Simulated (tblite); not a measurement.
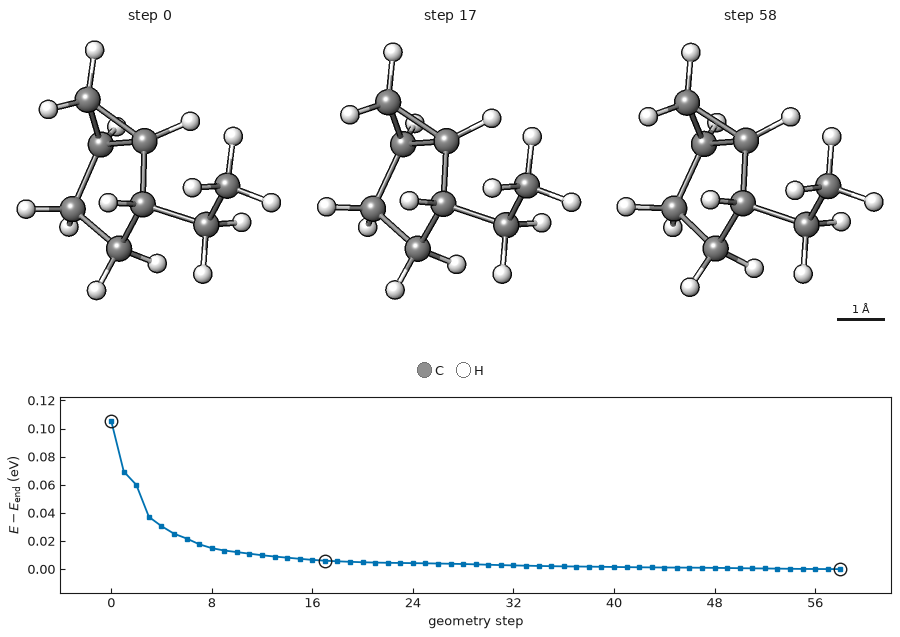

Frames of a relaxation of C8H14, marked on the history of the run. The picture is a ball-and-stick view, seen from a free direction.

These are results of GFN2-xTB geometry optimisation, gas phase in tblite 0.8.0, not measurements. 

### What happens along the run?

The largest move after the best rigid fit is that of an H atom, 0.19 Å. By element the largest moves are H 0.19 Å, C 0.10 Å. Among the contacts that change: C–C 1.503 → 1.519 Å, C–H 1.077 → 1.093 Å, C–H 1.104 → 1.093 Å, C–H 1.089 → 1.080 Å. Among the angles between lasting bonds that change: C–C–C 121.6° → 116.7°, C–C–C 121.3° → 117.0°, C–C–H 117.3° → 121.5°. Over 58 geometry steps the energy falls by 0.105 eV. Cost: 1.7 s on 1 thread of Intel(R) Xeon(R) Processor @ 2.50GHz, with other jobs on the host. From step 0 to 17: an H atom moves most (0.12 Å), energy −0.100 eV. From step 17 to 58: an H atom moves most (0.14 Å), energy −0.006 eV.
